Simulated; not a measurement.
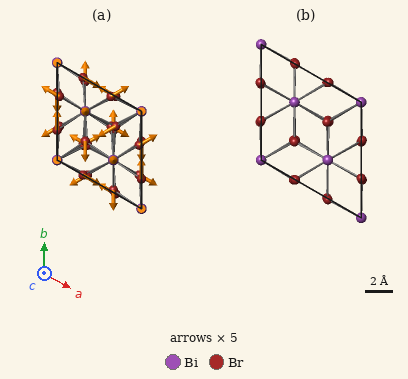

The structure of crystalline Bi₂Br₃ (built on the corundum_167 type) (coarse preliminary run) before (left) and after (right) a relaxation, at one scale. The orange arrows give the displacements (the part carried along by the change of the cell is left out), magnified 5 times.

Style: ball-and-stick. Shown: the conventional cell (3 times the calculation's cell), along the c axis. Lengths and directions refer to the drawn axes.

Case: corundum type (R-3c, No. 167).

Computed with DFT PBE, scalar-relativistic, plane waves, PAW. (plane-wave cutoff 420 eV; k-point mesh 3 × 3 × 3; occupations gaussian; smearing width 0.1 eV; no spin polarisation; cell and atoms relaxed; force threshold 0.04 eV/Å; at most 70 steps)

Q: Summarise the run.

A: The largest moves relative to the cell, 0.32 Å, are those of Br atoms. Largest moves by element: Br 0.32 Å, Bi 0.15 Å. The volume changes by +16.9 %, with a = b 7.298 → 8.662 Å (+18.7 %), c 19.926 → 16.539 Å (−17.0 %). Near-neighbour distances that change, for instance: Bi–Bi 4.072 → 3.073 Å, Bi–Br 3.023 → 3.343 Å, Bi–Br 2.844 → 3.098 Å. Bond angles that change, for instance: Bi–Br–Bi 120.4° → 127.8°, Br–Bi–Br 101.2° → 105.5°. The space group stays R-3c (No. 167). Over 10 accepted moves (13 points after the start) the energy falls by 339 meV per atom. The largest force component goes from 0.42 to 0.0089 eV/Å. The pressure goes from 10.43 to 0.02 GPa. The line search rejected the trial step at point 10 of the run, counted from 0. The SCF was repeated twice at an unchanged geometry on a basis and grid sized afresh for the cell, which shifted the energy by 4.5 meV per atom at most. Cost: 2.5 min on 1 thread of Arm Neoverse V2, on a shared host, peak memory 0.59 GiB.
